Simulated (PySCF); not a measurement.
AlClO: single-point calculation

- system: AlClO
- method: CCSDT(Q)/STO-3G, RHF (PySCF 2.14.0)

A bond length was changed on purpose from its optimised value.

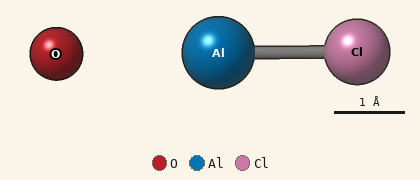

The input geometry (ball-and-stick view, seen on its broad side). Sticks mark near contacts.

### Results in brief

| quantity | value |
| --- | --- |
| outcome | converged |
| total energy | −767.423764 hartree |
| SCF energy | −767.343692 hartree |
| correlation energy | −0.080072 hartree |
| basis functions | 23 |
| T1 diagnostic | 0.047 |
| HOMO of the SCF reference | −6.68 eV |
| LUMO of the SCF reference | 7.43 eV |
| hardware | 1 thread of Arm Neoverse V1, 24 GiB of memory available, shared host |
| wall time | 2.6 s |
| peak memory | 0.1 GiB |

The record of the run, not the program, notes: large T1 diagnostic.

### Input file (input.py)
```python
from pyscf import gto, scf, cc

mol = gto.M(
    atom='''
O    0.156535   2.467781   0.358250
Al   0.009340   0.147220   0.021380
Cl  -0.116820  -1.841490  -0.267330
''',
    verbose=4,
    max_memory=1860,
    basis='sto-3g',
)

mf = scf.RHF(mol)
mf.conv_tol = 1e-10
mf.kernel()
if not mf.converged:
    mf = mf.newton().run(mf.mo_coeff, mf.mo_occ)

mycc = cc.CCSDT(mf, frozen=11)
mycc.kernel()
e_bracket, e_q = mycc.ccsdt_q()
e_final = mycc.e_tot + e_q
print('E(%s) = %.9f' % ('CCSDT(Q)', e_final))
```

Launch command:
```bash
OMP_NUM_THREADS=1 python input.py
```

### The program's output
```
PySCF version 2.14.0

[INPUT] num. atoms = 3
[INPUT] num. electrons = 38
[INPUT] charge = 0
[INPUT] spin (= nelec alpha-beta = 2S) = 0
[INPUT] symmetry False subgroup None
[INPUT] Mole.unit = angstrom
[INPUT] Symbol           X                Y                Z      unit          X                Y                Z       unit  Magmom
[INPUT]  1 O      0.156535000000   2.467781000000   0.358250000000 AA    0.295808278909   4.663430225405   0.676994384125 Bohr   0.0
[INPUT]  2 Al     0.009340000000   0.147220000000   0.021380000000 AA    0.017650042003   0.278205480058   0.040402344543 Bohr   0.0
[INPUT]  3 Cl    -0.116820000000  -1.841490000000  -0.267330000000 AA   -0.220757805872  -3.479911761125  -0.505180484880 Bohr   0.0

nuclear repulsion = 98.0005652078253
number of shells = 13
number of NR pGTOs = 69
number of NR cGTOs = 23
basis = sto-3g
ecp = {}

******** <class 'pyscf.scf.hf.RHF'> ********
method = RHF
initial guess = minao
damping factor = 0
level_shift factor = 0
DIIS = <class 'pyscf.scf.diis.CDIIS'>
diis_start_cycle = 1
diis_space = 8
diis_damp = 0
SCF conv_tol = 1e-10
SCF conv_tol_grad = None
SCF max_cycles = 50
direct_scf = True
direct_scf_tol = 1e-13
Set gradient conv threshold to 1e-05
Initial guess from minao.
init E= -766.464376161647
  HOMO = -0.37370214299767  LUMO = -0.154911431176306  gap/eV = 5.95360
cycle= 1 E= -766.709734433172  delta_E= -0.245  |g|= 0.838  |ddm|=  2.4
  HOMO = 0.0782614297563022  LUMO = 0.285476546391972  gap/eV = 5.63861
cycle= 2 E= -760.917928416072  delta_E= 5.79  |g|= 2.21  |ddm|= 5.35
  HOMO = -0.221792562137941  LUMO = 0.104862513487856  gap/eV = 8.88874
cycle= 3 E= -766.999422264401  delta_E= -6.08  |g|= 0.666  |ddm|= 5.11
  HOMO = -0.269455648010019  LUMO = 0.165543819780848  gap/eV = 11.83694
cycle= 4 E= -767.154644490285  delta_E= -0.155  |g|= 0.506  |ddm|= 0.496
  HOMO = -0.274522461441046  LUMO = 0.226333802766984  gap/eV = 13.62899
cycle= 5 E= -767.304067738938  delta_E= -0.149  |g|= 0.216  |ddm|= 0.791
  HOMO = -0.242504599799811  LUMO = 0.265596723308285  gap/eV = 13.82614
cycle= 6 E= -767.341885056275  delta_E= -0.0378  |g|= 0.0421  |ddm|= 0.598
  HOMO = -0.247318522976159  LUMO = 0.273224374554228  gap/eV = 14.16469
cycle= 7 E= -767.343684005864  delta_E= -0.0018  |g|= 0.0028  |ddm|= 0.164
  HOMO = -0.245230928136505  LUMO = 0.273265270413666  gap/eV = 14.10900
cycle= 8 E= -767.34369215323  delta_E= -8.15e-06  |g|= 0.000425  |ddm|= 0.0133
  HOMO = -0.24535304703419  LUMO = 0.273273545380154  gap/eV = 14.11255
cycle= 9 E= -767.343692288327  delta_E= -1.35e-07  |g|= 0.000158  |ddm|= 0.000964
  HOMO = -0.245350821256531  LUMO = 0.273210806360147  gap/eV = 14.11078
cycle= 10 E= -767.343692309626  delta_E= -2.13e-08  |g|= 2.34e-05  |ddm|= 0.00046
  HOMO = -0.245352201553418  LUMO = 0.273201311715357  gap/eV = 14.11056
cycle= 11 E= -767.343692310134  delta_E= -5.07e-10  |g|= 1.34e-06  |ddm|= 8.08e-05
  HOMO = -0.245352858458369  LUMO = 0.273201638456163  gap/eV = 14.11059
cycle= 12 E= -767.343692310134  delta_E= 3.41e-13  |g|= 1.52e-07  |ddm|= 4.92e-06
  HOMO = -0.245352879590745  LUMO = 0.273201626074925  gap/eV = 14.11059
Extra cycle  E= -767.343692310135  delta_E= -1.59e-12  |g|= 5.98e-08  |ddm|= 3.88e-07
converged SCF energy = -767.343692310135

******** <class 'pyscf.cc.rccsdt.RCCSDT'> ********
RCCSDT nocc = 8, nmo = 12
Allocating only the i<=j<=k part of the T3 amplitude in memory
frozen orbitals 11
max_cycle = 50
conv_tol = 1e-07
conv_tol_normt = 1e-06
diis with the T3 amplitude
diis_space = 6
diis_start_cycle = 0
diis_start_energy_diff = 1e+09
einsum_backend: numpy
_make_eris_incore_RCCSDT
blksize  8    blksize_oovv  4    blksize_oooo  4    blksize_vvvv  1

WARN: A large `blksize` is being used, which may cause large memory consumption
      for storing contraction intermediates. If memory is sufficient, consider using
      `pyscf.cc.rccsdt_highm.RCCSDT` instead.

Approximate memory usage estimate
    T3 memory                60.0 KB
    R3 memory                60.0 KB
    Symmetrized T3 memory    36.0 KB
    ERIs memory               162 KB
    T1-ERIs memory            162 KB
    Intermediates memory      162 KB
    Block workspace          96.0 KB
    T3 einsum buffer         96.0 KB
Total estimated memory        834 KB
Init t2, MP2 energy = -767.385018958973  E_corr(MP2) -0.041326648838
Init E_corr(RCCSDT) = -0.0413266488378278
cycle =  1  E_corr(RCCSDT) = -0.052313297972  dE = -1.098664913376e-02  norm(d tamps) = 6.46408087e-02
cycle =  2  E_corr(RCCSDT) = -0.058962719465  dE = -6.649421493397e-03  norm(d tamps) = 3.85612155e-02
cycle =  3  E_corr(RCCSDT) = -0.062262789050  dE = -3.300069584697e-03  norm(d tamps) = 3.01808777e-02
cycle =  4  E_corr(RCCSDT) = -0.066792459557  dE = -4.529670507669e-03  norm(d tamps) = 2.64541951e-02
cycle =  5  E_corr(RCCSDT) = -0.071594421318  dE = -4.801961760798e-03  norm(d tamps) = 2.24207779e-02
cycle =  6  E_corr(RCCSDT) = -0.076827212124  dE = -5.232790806236e-03  norm(d tamps) = 1.72594821e-02
cycle =  7  E_corr(RCCSDT) = -0.077909305276  dE = -1.082093151883e-03  norm(d tamps) = 9.32340939e-03
cycle =  8  E_corr(RCCSDT) = -0.078655813598  dE = -7.465083217619e-04  norm(d tamps) = 6.95074480e-03
cycle =  9  E_corr(RCCSDT) = -0.079089943206  dE = -4.341296079066e-04  norm(d tamps) = 4.64874948e-03
cycle = 10  E_corr(RCCSDT) = -0.079370578706  dE = -2.806354999643e-04  norm(d tamps) = 3.13163661e-03
cycle = 11  E_corr(RCCSDT) = -0.079524007642  dE = -1.534289358903e-04  norm(d tamps) = 2.41245196e-03
cycle = 12  E_corr(RCCSDT) = -0.079746880502  dE = -2.228728605721e-04  norm(d tamps) = 1.84987599e-03
cycle = 13  E_corr(RCCSDT) = -0.079846311564  dE = -9.943106121076e-05  norm(d tamps) = 1.34467760e-03
cycle = 14  E_corr(RCCSDT) = -0.079972491929  dE = -1.261803655143e-04  norm(d tamps) = 9.91762304e-04
cycle = 15  E_corr(RCCSDT) = -0.080041062193  dE = -6.857026406905e-05  norm(d tamps) = 5.91164730e-04
cycle = 16  E_corr(RCCSDT) = -0.080068363013  dE = -2.730081964822e-05  norm(d tamps) = 3.82731181e-04
cycle = 17  E_corr(RCCSDT) = -0.080095059774  dE = -2.669676104240e-05  norm(d tamps) = 2.48237606e-04
cycle = 18  E_corr(RCCSDT) = -0.080113723950  dE = -1.866417655150e-05  norm(d tamps) = 1.66347716e-04
cycle = 19  E_corr(RCCSDT) = -0.080121663083  dE = -7.939132328008e-06  norm(d tamps) = 1.24953168e-04
cycle = 20  E_corr(RCCSDT) = -0.080140743173  dE = -1.908009021499e-05  norm(d tamps) = 1.06446831e-04
cycle = 21  E_corr(RCCSDT) = -0.080151078676  dE = -1.033550282943e-05  norm(d tamps) = 8.39583536e-05
cycle = 22  E_corr(RCCSDT) = -0.080159657004  dE = -8.578327837724e-06  norm(d tamps) = 6.72604552e-05
cycle = 23  E_corr(RCCSDT) = -0.080168464107  dE = -8.807102908404e-06  norm(d tamps) = 5.44123878e-05
cycle = 24  E_corr(RCCSDT) = -0.080173872296  dE = -5.408189855977e-06  norm(d tamps) = 3.76989058e-05
cycle = 25  E_corr(RCCSDT) = -0.080177162241  dE = -3.289944753515e-06  norm(d tamps) = 2.50100628e-05
cycle = 26  E_corr(RCCSDT) = -0.080177680114  dE = -5.178729257371e-07  norm(d tamps) = 1.78157723e-05
cycle = 27  E_corr(RCCSDT) = -0.080178513231  dE = -8.331173316778e-07  norm(d tamps) = 1.31013105e-05
cycle = 28  E_corr(RCCSDT) = -0.080179066599  dE = -5.533672412239e-07  norm(d tamps) = 1.07594742e-05
cycle = 29  E_corr(RCCSDT) = -0.080178999060  dE =  6.753863397713e-08  norm(d tamps) = 7.15557073e-06
cycle = 30  E_corr(RCCSDT) = -0.080179494754  dE = -4.956936046491e-07  norm(d tamps) = 5.12990115e-06
cycle = 31  E_corr(RCCSDT) = -0.080179566525  dE = -7.177177044349e-08  norm(d tamps) = 3.13827450e-06
cycle = 32  E_corr(RCCSDT) = -0.080179713297  dE = -1.467713176828e-07  norm(d tamps) = 2.28144352e-06
cycle = 33  E_corr(RCCSDT) = -0.080179917693  dE = -2.043966809973e-07  norm(d tamps) = 1.74220132e-06
cycle = 34  E_corr(RCCSDT) = -0.080180063953  dE = -1.462600598551e-07  norm(d tamps) = 1.30557260e-06
cycle = 35  E_corr(RCCSDT) = -0.080180243124  dE = -1.791702178150e-07  norm(d tamps) = 9.61373420e-07
cycle = 36  E_corr(RCCSDT) = -0.080180447721  dE = -2.045971676939e-07  norm(d tamps) = 6.51944811e-07
cycle = 37  E_corr(RCCSDT) = -0.080180455759  dE = -8.037968957098e-09  norm(d tamps) = 3.59710467e-07
```

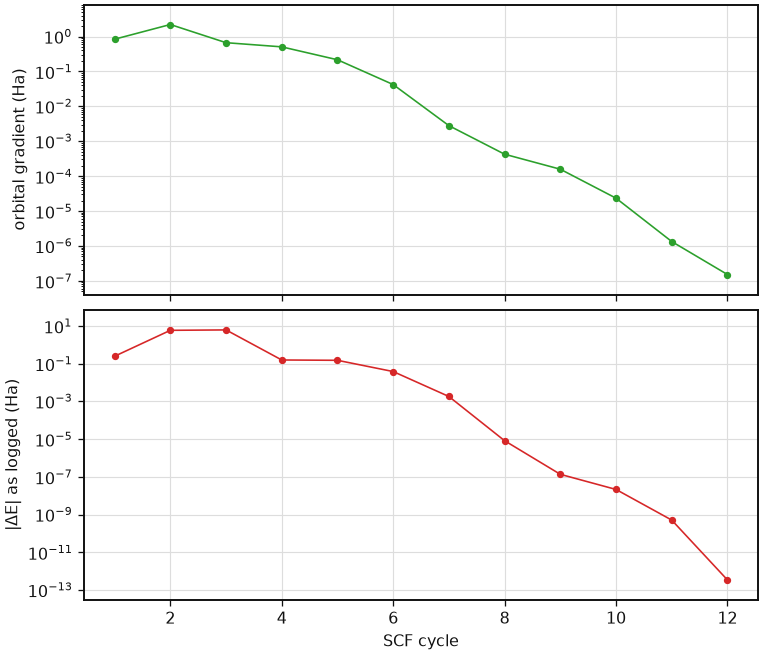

Convergence of the self-consistent field: orbital gradient and size of the energy change against the SCF cycle. The residual comes down, with one marked jump up, by a factor of about 2.5, at step 2.

```
RCCSDT converged
E(RCCSDT) = -767.423872765894   E_corr = -0.08018045575878245
E_corr(same-spin) = -0.0101544521473791
E_corr(oppo-spin) = -0.0700260036114034
_make_eris_incore_RCCSDT
[Q] correction =  9.318229539572e-04    (Q) correction =  1.084148357658e-04
E(CCSDT(Q)) = -767.423764351
```

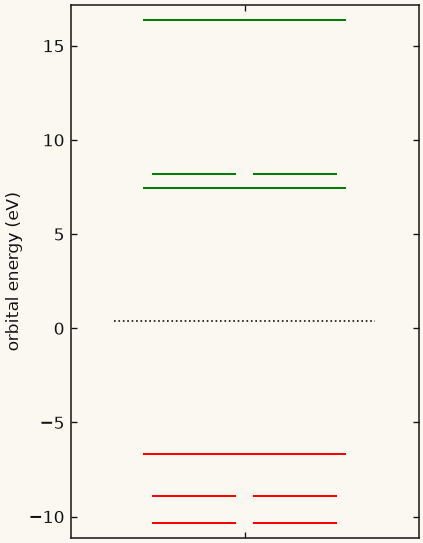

Orbital energies near the frontier (SCF reference); the dotted line parts filled from empty levels, and levels within 0.02 eV of each other stand side by side. Highest filled −6.68 eV, lowest empty 7.43 eV, 14.11 eV apart.
